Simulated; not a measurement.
# Amorphous poly(vinylidene fluoride) (as short chains C8F6H12) at 500 K (78 atoms) in motion, part 2 of 2

How do the atoms of amorphous poly(vinylidene fluoride) (as short chains C8F6H12) at 500 K (78 atoms) move, and what local order do they keep?

Kohn-Sham DFT, PBE+D3(BJ), PAW (set soft_2), plane waves.

The cell: 24 C, 18 F and 36 H. The network of contacts between molecules at the start is that of the classical potential that made the cell. The density was typed from a rule of thumb and may lie off the real one at this temperature. Sampling is at Γ alone, for a cell whose shortest periodic width is 9 Å.

So far. Step 2 (Dynamics at 500 K): Over the second half of 100 fs the temperature averages 495 K with swings of 28 K r.m.s. The conserved energy stays within 0.10 meV/atom, peak to peak. From first frame to last H has the largest mean square displacement, 0.46 Å² at the end; the farthest move is 1.17 Å. The run spans 0.10 ps, too short for its means to be equilibrium values.

### 3. Distances and neighbours late in the run

The g(r) is a mean over the second half; what follows it is taken at the last frame.

Density 1.44 g/cm³, 9.881 Å³ an atom.

Mean of 14 frames. g(r), total and by pair (bins of 0.2 Å):

| r (Å) | total | H-H | H-C | H-F | C-C | C-F | F-F |
| --- | --- | --- | --- | --- | --- | --- | --- |
| 1.00 | 1.66 | 0.00 | 5.85 | 0.00 | 0.00 | 0.00 | 0.00 |
| 1.20 | 1.35 | 0.00 | 4.75 | 0.00 | 0.00 | 0.03 | 0.00 |
| 1.40 | 1.14 | 0.00 | 0.00 | 0.00 | 2.29 | 6.50 | 0.00 |
| 1.60 | 0.83 | 0.71 | 0.00 | 0.00 | 7.11 | 0.00 | 0.00 |
| 1.80 | 0.73 | 3.33 | 0.00 | 0.07 | 0.05 | 0.00 | 0.00 |
| 2.00 | 0.50 | 0.46 | 1.12 | 0.35 | 0.00 | 0.00 | 0.16 |
| 2.20 | 1.41 | 0.49 | 2.87 | 1.00 | 0.00 | 0.74 | 3.07 |
| 2.40 | 1.16 | 0.90 | 0.18 | 1.81 | 0.11 | 3.57 | 0.25 |
| 2.60 | 1.16 | 1.03 | 0.35 | 2.59 | 2.05 | 0.36 | 0.73 |
| 2.80 | 0.93 | 0.78 | 0.96 | 1.37 | 0.59 | 0.72 | 0.79 |
| 3.00 | 1.04 | 1.04 | 1.09 | 0.99 | 0.01 | 1.64 | 1.19 |
| 3.20 | 0.98 | 0.81 | 0.86 | 1.46 | 0.50 | 1.17 | 0.72 |
| 3.40 | 0.87 | 0.76 | 0.78 | 1.38 | 0.33 | 0.88 | 0.67 |
| 3.60 | 0.75 | 0.69 | 0.81 | 0.85 | 0.20 | 0.88 | 0.84 |
| 3.80 | 0.85 | 0.90 | 0.78 | 0.87 | 0.55 | 1.10 | 0.72 |
| 4.00 | 0.89 | 0.91 | 0.91 | 0.86 | 1.09 | 0.84 | 0.48 |
| 4.20 | 0.95 | 0.93 | 1.07 | 0.82 | 1.08 | 0.68 | 1.52 |
| 4.40 | 0.96 | 1.12 | 1.01 | 0.82 | 0.80 | 0.86 | 1.28 |

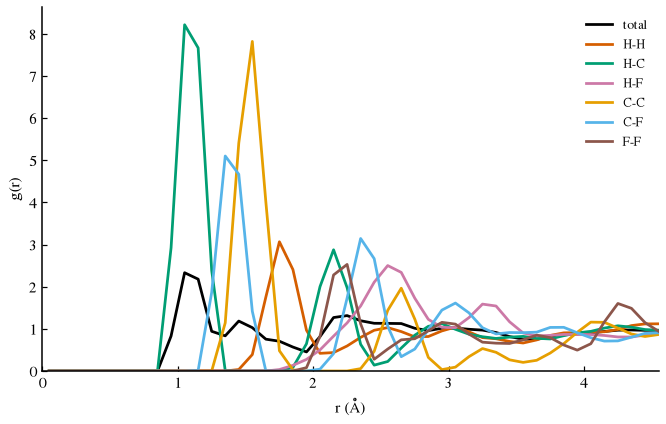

Pair distribution functions, lightly smoothed.

Bonds by pair of elements; cutoffs follow the first minimum of g(r), held within bounds set by covalent radii, and pairs that aren't listed don't count as bonded:

| pair A-B | cutoff (Å) | bonds | mean length (Å) | spread (Å) | shortest (Å) | B about A | A about B |
| --- | --- | --- | --- | --- | --- | --- | --- |
| H-C | 1.34 | 36 | 1.09 | 0.03 | 1.02 | 1 | 1.5 |
| C-C | 1.85 | 21 | 1.54 | 0.05 | 1.45 | 1.75 | 1.75 |
| C-F | 1.62 | 18 | 1.41 | 0.041 | 1.33 | 0.75 | 1 |

How many atoms have how many bonded neighbours:

| element | mean | 1 | 4 |
| --- | --- | --- | --- |
| C | 4 | 0 | 24 |
| F | 1 | 18 | 0 |
| H | 1 | 36 | 0 |

Bond angles, per cent of each kind in bins of 5°:

| angle (°) | C-C-H | C-C-F | H-C-H | C-C-C |
| --- | --- | --- | --- | --- |
| 90–95 | 0.0 | 0.0 | 3.7 | 0.0 |
| 95–100 | 1.8 | 5.6 | 7.4 | 0.0 |
| 100–105 | 24.1 | 11.1 | 29.6 | 0.0 |
| 105–110 | 37.0 | 41.7 | 25.9 | 5.6 |
| 110–115 | 24.1 | 36.1 | 25.9 | 27.8 |
| 115–120 | 11.1 | 5.6 | 7.4 | 33.3 |
| 120–125 | 1.8 | 0.0 | 0.0 | 33.3 |

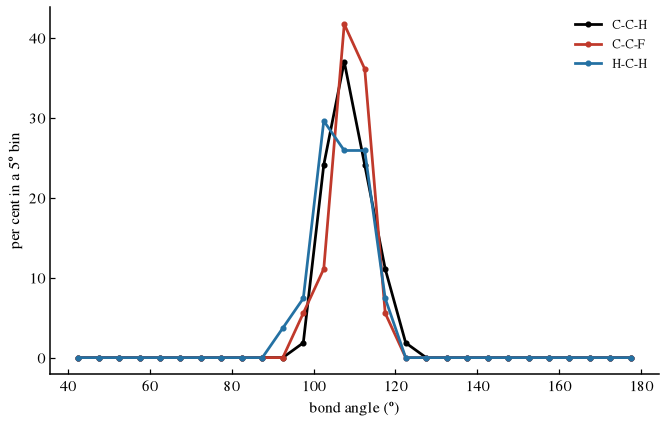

Distributions of the most common bond angles.

Bond angles (no mean is given where the spread exceeds 20°):

| angle | count | mean (°) | spread (°) |
| --- | --- | --- | --- |
| C-C-H | 54 | 109 | 5 |
| C-C-F | 36 | 108 | 4.6 |
| H-C-H | 27 | 107 | 5.8 |
| C-C-C | 18 | 117 | 4.3 |
| F-C-F | 9 | 104 | 3 |

Counting bonds as in the table, all C atoms have 4, all F atoms have 1 and all H atoms have 1 bonded neighbour. The C-C-H angle averages 109° with a spread of 5°.

### 4. Single point at the last frame

The last frame is solved again with fuller output, to read the electronic structure of a thermally displaced geometry.

The input, input.yaml:

```yaml
crystal:
  lattice:
    - [9.16861, 0.0, 0.0]
    - [0.0, 9.16861, 0.0]
    - [0.0, 0.0, 9.16861]
  atoms:
    - { symbol: C, position: [0.17547, 0.61344, 0.19065] }
    - { symbol: C, position: [0.12367, 0.45123, 0.20394] }
    - { symbol: C, position: [0.22782, 0.3301, 0.19669] }
    - { symbol: F, position: [0.31606, 0.34107, 0.07369] }
    [... 68 atom lines left out ...]
    - { symbol: H, position: [0.43599, 0.03696, 0.11207] }
    - { symbol: H, position: [0.78333, 0.84448, 0.07527] }
    - { symbol: H, position: [0.67078, 0.82787, 0.23621] }
    - { symbol: H, position: [0.68675, 0.41755, 0.26845] }
    - { symbol: H, position: [0.52034, 0.49361, 0.1817] }
    - { symbol: H, position: [0.57933, 0.58267, 0.33577] }
kpoints:
  mp_grid: { grid: [1, 1, 1] }
hamiltonian:
  xc: pbe
  dispersion: d3bj
scf:
  occupations: { method: fermi_dirac, width: 0.05 }
output:
  forces: true
  stress: true
  populations: intrinsic
  dos:
    method: { smearing: { sigma: 0.08 } }
    de: 0.1
    projected: { site_lists: { C: [C], F: [F], H: [H] } }
  eigenvalues: true
  write_density: true
  write_potential: true
  volumetric_format: npy
  elf: true
```

Command:

```bash
$ dft run input.yaml --threads 4 --pin off --max-ram 8192MiB --backend cpu --events-out ev --progress --plain --runs-dir out
```

Numbers of over 12 decimals in the logs are rounded to 6 here.

The log of the run:

```text
[...]
Crystal: 78 atoms, lattice volume = 770.745 Å³
Basis set: ecut = 420 eV, 15155 PW (Γ), exchange–correlation on 128×128×128 points (8 copies of the dense FFT grid, shifted against one another)
Bands: 207, of which v1, the nominal top of the filled ones, is band 129 counted from 1 (128 counted from 0)
Symmetry: 1 space group operations
[...]
k-points: 1
[...]
SCF iter   1: F=—  HF=-21144.367994 eV  |F-HF|=—  |Δ(HF+E_count)|=         —  Δρ=5.36e-3  dr2=3.07e-1  ethr=1.77e-3  ⟨swp⟩=6.0  Hψ=820  notcnv=0  defer=55
[...]
SCF iter   9: F=-21144.285660 eV  HF=-21144.285660 eV  |F-HF|=8.12e-8  |Δ(HF+E_count)|=   2.86e-7  Δρ=3.75e-6  dr2=8.55e-8  ethr=3.88e-11  ⟨swp⟩=18.0  Hψ=1862  notcnv=0
SCF 1 converged in 9 iterations: F = -21144.285660 eV  dr2 = 8.55e-8
[...]
WARN: The input density's exchange-correlation potential varies sharply where the density is thin. Do not read a vacuum level from v_tot or v_xc, or from such a field of the output density. On a cell that repeats whose density bears no net charge and no dipole along the vacuum's axis use v_es (v_loc + v_h of the components); [...]
SCF converged after 9 iterations
Free energy (F): -21144.285660 eV
[...]
Internal energy: -21144.285660 eV  (E = F + TS)
E sigma→0 (E₀):  -21144.285660 eV
Fermi energy:    1.808006 eV
[...]
--- Forces (eV/Å), atoms counted from 1 ---
  atom   1  C      1.07834948    -1.87255779     0.55850898
  atom   2  C     -1.58162205     2.04277300     1.05633053
  atom   3  C      1.22146368    -0.99525907     0.46025075
  atom   4  F     -0.34255024    -0.23791012    -0.48568443
  atom   5  F     -0.91419085    -0.21108189    -0.22096492
  atom   6  C      0.83111848     1.45633995     1.53361569
  atom   7  C     -0.73649781     3.57926786    -0.40981642
  atom   8  F      0.73003187    -1.45831809     0.57514166
  atom   9  F     -0.72181266    -0.53052367    -1.17227537
  atom  10  C      1.19165399    -2.40932326     1.53242562
  atom  11  C     -0.30024524     1.44194330    -0.80769280
  atom  12  F      0.05688127     0.12573423     0.07215464
  atom  13  F     -0.75982871     0.25107632     0.03317170
  atom  14  C     -0.80758603    -0.51726837     0.28717458
[...]
atom  77  H      0.27068773    -0.24521337    -0.14059726
  atom  78  H      0.36802943    -0.28012124     0.49337839
  max |Σ_I F_I| component: 4.85e-4 eV/Å
--- Stress (GPa, compression-positive) ---
        0.020484      -0.579932      -1.638963
       -0.579932      -0.620728      -0.188931
       -1.638963      -0.188932       0.689859
  P = ⅓ Tr σ = 0.0299 GPa (0.299 kbar)
--- Band table (eV) ---
[...]
--- intrinsic populations: 78 sites ---
  site symbol       q [e]
     0      C      4.5387
     1      C      4.3634
     2      C      3.4232
[...]
77      H      0.8109
  spilling = -0.000000 (of n_electrons = 258.000000)
```

Run time: 6.2 s. Hardware: 4 threads of Arm Neoverse V1, shared host; peak memory 0.8 GiB; 23 s of CPU time.

The program notes that the exchange-correlation potential is rough where the density is thin.

Numbers from this run:

```yaml
free_energy: -21144.2857 eV
free_energy_per_atom: -271.0806 eV/atom
scf_cycles: 9
pressure: 0.02987 GPa
r_m_s_force_component: 0.9015 eV/Å
longest_force: 4.313 eV/Å
fermi_energy: 1.808 eV
spacing_of_highest_filled_and_lowest_empty_level: 6.237 eV
```

Length of the force by element:

| element | coordination | atoms | mean length of the force (eV/Å) | spread | least | most |
| --- | --- | --- | --- | --- | --- | --- |
| C | all | 24 | 1.96 | 0.925 | 0.640 | 4.31 |
| F | all | 18 | 1.20 | 0.581 | 0.156 | 2.86 |
| H | all | 36 | 1.00 | 0.507 | 0.336 | 2.73 |

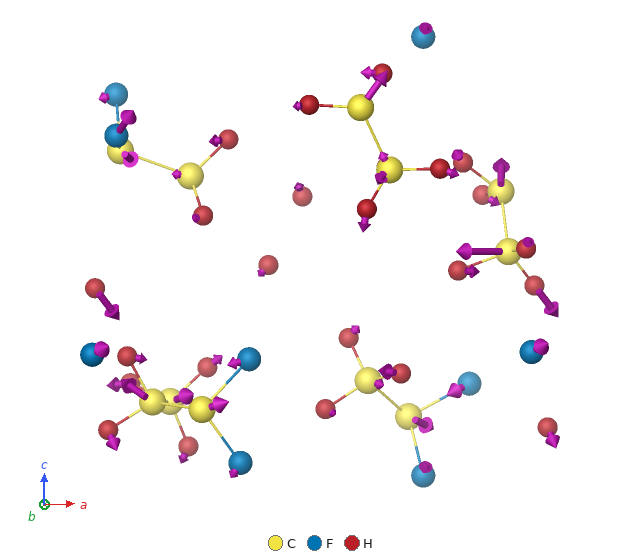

Forces as arrows; the longest in the cell is 4.31 eV/Å. Drawn is a slice 4 Å thick, seen along the normal of the ac plane. Bonds to atoms that aren't drawn are left out.

Intrinsic-atomic-orbital charges by element:

| element | coordination | atoms | mean charge (e) | spread | least | most |
| --- | --- | --- | --- | --- | --- | --- |
| C | all | 24 | -0.0637 | 0.496 | -0.586 | 0.586 |
| F | all | 18 | -0.309 | 0.022 | -0.345 | -0.268 |
| H | all | 36 | 0.197 | 0.0141 | 0.165 | 0.223 |

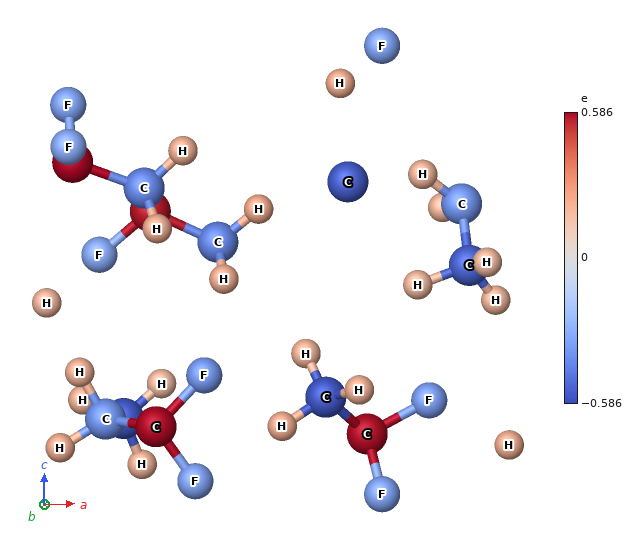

Atoms coloured by intrinsic-atomic-orbital charge. Drawn is a slice 4 Å thick, seen along the normal of the ac plane. Bonds to atoms that aren't drawn are left out.

Density of states as counts of states in windows of 1 eV (from the Fermi level), total and the larger projections:

| from (eV) | to (eV) | total | F p | C p | H s | C s |
| --- | --- | --- | --- | --- | --- | --- |
| -18 | -17 | 0.0 | 0.0 | 0.0 | 0.0 | 0.0 |
| -17 | -16 | 6.3 | 0.4 | 0.9 | 0.8 | 3.6 |
| -16 | -15 | 9.8 | 0.6 | 1.6 | 1.5 | 5.3 |
| -15 | -14 | 7.6 | 0.4 | 1.7 | 1.5 | 3.7 |
| -14 | -13 | 0.4 | 0.0 | 0.1 | 0.1 | 0.2 |
| -13 | -12 | 8.0 | 1.8 | 1.7 | 1.2 | 2.6 |
| -12 | -11 | 8.6 | 3.1 | 1.7 | 1.2 | 1.9 |
| -11 | -10 | 9.2 | 3.8 | 2.1 | 1.2 | 1.4 |
| -10 | -9 | 21.0 | 11.2 | 7.3 | 0.8 | 0.3 |
| -9 | -8 | 18.5 | 7.6 | 8.0 | 1.8 | 0.7 |
| -8 | -7 | 18.4 | 7.2 | 7.4 | 2.9 | 0.6 |
| -7 | -6 | 21.9 | 10.7 | 7.3 | 3.5 | 0.2 |
| -6 | -5 | 45.0 | 28.0 | 11.0 | 5.1 | 0.4 |
| -5 | -4 | 30.6 | 16.3 | 9.8 | 3.8 | 0.3 |
| -4 | -3 | 16.8 | 5.6 | 8.0 | 2.9 | 0.2 |
| -3 | -2 | 0.1 | 0.0 | 0.0 | 0.0 | 0.0 |
| -2 | 3 | 0.0 | 0.0 | 0.0 | 0.0 | 0.0 |
| 3 | 4 | 5.9 | 0.5 | 1.7 | 1.8 | 0.6 |
| 4 | 5 | 17.0 | 1.9 | 6.7 | 3.5 | 1.2 |

The curve was stored every 0.100 eV, coarse against its broadening of 0.08 eV, so these counts are rough.

Between -26 and -18 eV lie 16 more states.

The stored curve holds about 238 of the 258 electrons; the rest, give or take the few that broadening carries across the Fermi level, lie in deeper levels below its range.

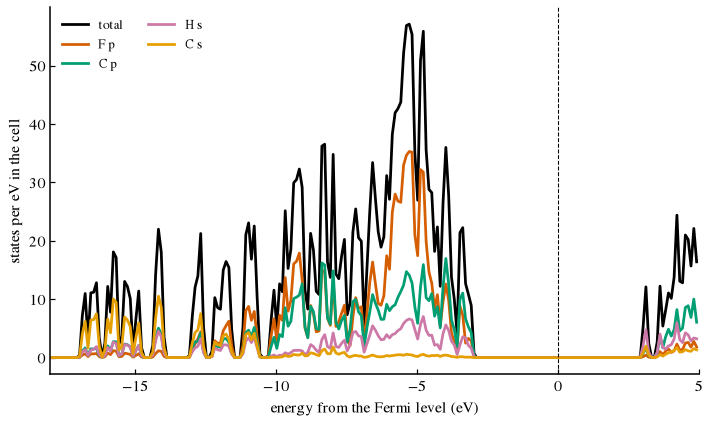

Total and projected density of states, with the broadening of the input.

The levels nearest the highest filled one (over half full), pooled over k-points and spins:

| level less the highest filled one (eV) | occupation |
| --- | --- |
| -0.747 | 2 |
| -0.592 | 2 |
| -0.333 | 2 |
| -0.293 | 2 |
| -0.182 | 2 |
| 0 | 2 |
| 6.24 | 0 |
| 6.76 | 0 |
| 7.01 | 0 |
| 7.21 | 0 |
| 7.37 | 0 |
| 7.38 | 0 |

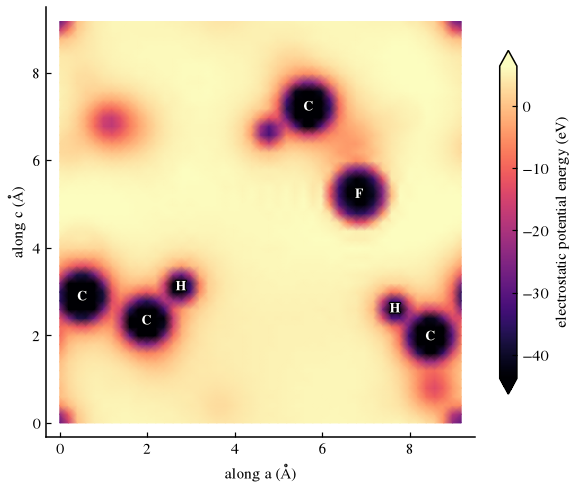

Electrostatic potential energy in the ac plane at fractional y = 0.520, with atoms of C and H and F within 0.2 Å of it. With pseudopotentials it is smooth inside the atoms' cores, unlike the true potential. The map starts off the cell's origin, so that atoms lie inside it.

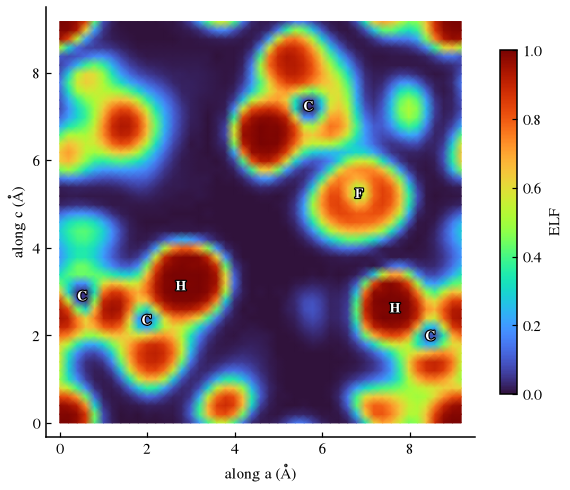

ELF in the ac plane at fractional y = 0.520, with atoms of C and H and F within 0.2 Å of it. It is the smooth field of the valence electrons, not physical close to the nuclei. The map starts off the cell's origin, so that atoms lie inside it.

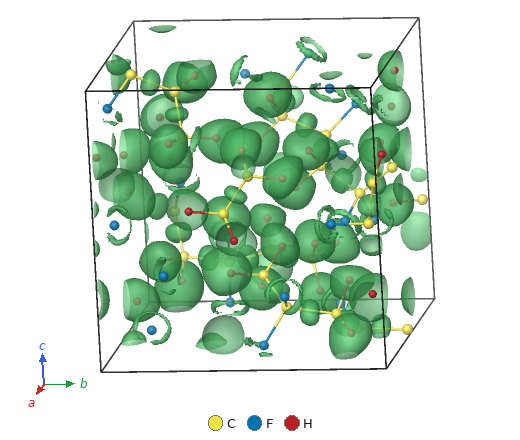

Surface of ELF = 0.85. Bonds to atoms that aren't drawn are left out.

Mean intrinsic-atomic-orbital charges: C -0.06, F -0.31, H +0.20 e.

A closer look about C27, which bears the longest force: 9 atoms, nearest first, numbered in the order of the input, with positions taken from that point.

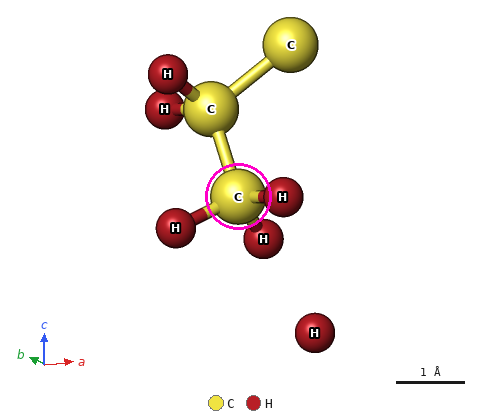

The atoms of the table, within 2.5 Å (arrows a, b, c point along x, y, z); some may hide others; the central atom is ringed.

| atom | x | y | z | distance (Å) | bonds | intrinsic-atomic-orbital charge (e) | Fx | Fy | Fz (eV/Å) |
| --- | --- | --- | --- | --- | --- | --- | --- | --- | --- |
| C27 | 0.00 | 0.00 | 0.00 | 0.00 | 4 | -0.51 | -3.30 | -2.77 | 0.28 |
| H43 | 0.57 | 0.40 | -0.75 | 1.02 | 1 | 0.18 | 1.47 | 1.21 | -1.95 |
| H42 | 0.29 | -1.06 | 0.16 | 1.11 | 1 | 0.17 | 0.18 | 0.71 | 0.34 |
| H41 | -1.06 | -0.15 | -0.38 | 1.14 | 1 | 0.17 | 1.02 | 0.33 | -0.09 |
| C28 | -0.10 | 0.83 | 1.19 | 1.45 | 4 | -0.36 | 0.19 | 2.37 | 1.65 |
| H44 | -0.91 | 0.53 | 1.82 | 2.10 | 1 | 0.19 | -0.43 | -0.61 | 0.61 |
| H45 | -0.41 | 1.88 | 1.02 | 2.18 | 1 | 0.19 | 0.71 | -0.25 | -0.41 |
| H19 | 1.21 | -0.05 | -2.13 | 2.45 | 1 | 0.19 | 0.83 | -0.04 | -0.15 |
| C29 | 1.12 | 0.68 | 2.10 | 2.47 | 4 | 0.58 | 0.92 | 1.74 | -0.83 |

The column of bonds counts only the pairs H-C within 1.34 Å, C-C within 1.85 Å, C-F within 1.62 Å; other neighbours, such as metal atoms beside each other in a compound, aren't counted, and periodic images can show an atom twice.

### 5. A changed input

The input is spoilt on purpose; the run shows how that looks.

The input, input.yaml:

```yaml
crystal:
  lattice:
    - [9.16861, 0.0, 0.0]
    - [0.0, 9.16861, 0.0]
    - [0.0, 0.0, 9.16861]
  atoms:
    - { symbol: C, position: [0.17547, 0.61344, 0.19065], spin: 2.0 }
    - { symbol: C, position: [0.12367, 0.45123, 0.20394] }
    - { symbol: C, position: [0.22782, 0.3301, 0.19669] }
    - { symbol: F, position: [0.31606, 0.34107, 0.07369] }
    [... 68 atom lines left out ...]
    - { symbol: H, position: [0.43599, 0.03696, 0.11207] }
    - { symbol: H, position: [0.78333, 0.84448, 0.07527] }
    - { symbol: H, position: [0.67078, 0.82787, 0.23621] }
    - { symbol: H, position: [0.68675, 0.41755, 0.26845] }
    - { symbol: H, position: [0.52034, 0.49361, 0.1817] }
    - { symbol: H, position: [0.57933, 0.58267, 0.33577] }
kpoints:
  mp_grid: { grid: [1, 1, 1] }
hamiltonian:
  xc: pbe
  dispersion: d3bj
scf:
  occupations: { method: fermi_dirac, width: 0.05 }
  max_iter: 50
output:
  forces: true
```

The log of the run:

```text
Error: inconsistent input (magnetization.spin_polarized): false but per-atom `spin:`, `per_species`, `initial_magnetization`, `magnetic_field`, or `spin_locking` is set
```

Run time: 0.03 s. Hardware: 4 threads; peak memory 0.031 GiB.

The run ended with an error.

The program's message: “Error: inconsistent input (magnetization.spin_polarized): false but per-atom `spin:`, `per_species`, `initial_magnetization`, `magnetic_field`, or `spin_locking` is set”

The fault in the input: a moment without spin polarisation (crystal.atoms[0].spin = 2.0). The fix is to switch spin polarisation on, or take the moment out.

### 6. Results

```yaml
mean_temperature_second_half: 495.5 K
temperature_swing_second_half: 28.01 K
slope_of_the_conserved_energy_against_time_by_least_squares: 0.1053 meV/atom/ps
free_energy_per_atom: -271.0806 eV/atom
pressure: 0.02987 GPa
r_m_s_force_component: 0.9015 eV/Å
spacing_of_highest_filled_and_lowest_empty_level: 6.237 eV
wall_time_of_the_2_dft_runs: 6.8 min
```

In words: Over the second half of 100 fs the temperature averages 495 K with swings of 28 K r.m.s. The conserved energy stays within 0.10 meV/atom, peak to peak. The run spans 0.10 ps, too short for its means to be equilibrium values. Counting bonds as in the table, all C atoms have 4, all F atoms have 1 and all H atoms have 1 bonded neighbour. Between filled and empty levels lie 6.24 eV (at Γ alone); a semilocal functional tends to put such gaps too low. In a disordered cell it changes from sample to sample, and tail or defect levels can set it.

**Limits.** The network of contacts between molecules at the start is that of the classical potential that made the cell; DFT moved the atoms only locally, and no bond changed. The pressure of a single frame lacks the kinetic term, about 0.69 GPa here.

[Logs are printed without paths, hosts, clocks, repeated set-up lines and the standing remarks that a program may print on its own settings, such as how far it seeks lower states.]

[Hosts, paths, dates, database ids (printed as entryN), source tags and the programs' standing remarks are cut or masked in the printed files.]
